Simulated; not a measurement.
# How the lattice of Sc₂C takes up heat

A single layer of Sc₂C with a hexagonal cell, 2.4 Å from its lowest to its highest nuclei, with a = 3.276 Å in the plane. The phonons behind the curve were computed with PBEsol by linear response on a 6 × 6 × 1 mesh of wavevectors (a plane-wave cutoff of 420 eV and 18 × 18 × 1 k-points).

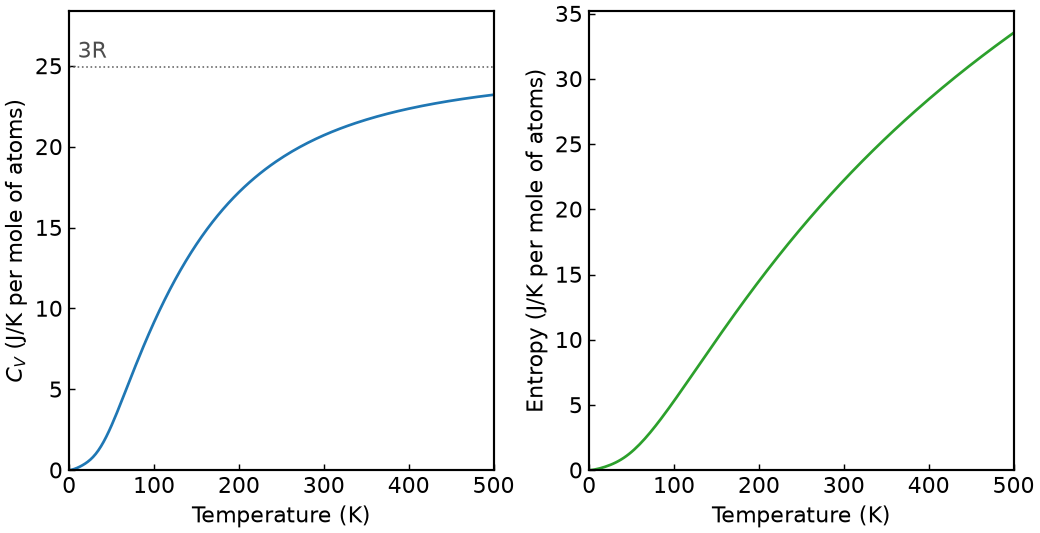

At 300 K the heat capacity is 20.7 J/K per mole of atoms, 83 % of the classical 3R = 24.9. It passes half of the classical value at 132 K. The highest phonon frequency is 574 cm⁻¹, which corresponds to 826 K: far below that temperature the stiffest modes are hardly excited. The vibrational entropy at 300 K is 22.2 J/K per mole of atoms. The calculation is harmonic and at constant volume, so a measured heat capacity at constant pressure lies somewhat higher at high temperature.

Run time: 9.8 min on 8 threads of Arm Neoverse V2, shared host (DFPT phonons, PBEsol, Sc2C, 3 atoms, k-mesh 18×18×1, cutoff 420 eV, q-mesh 6×6×1).
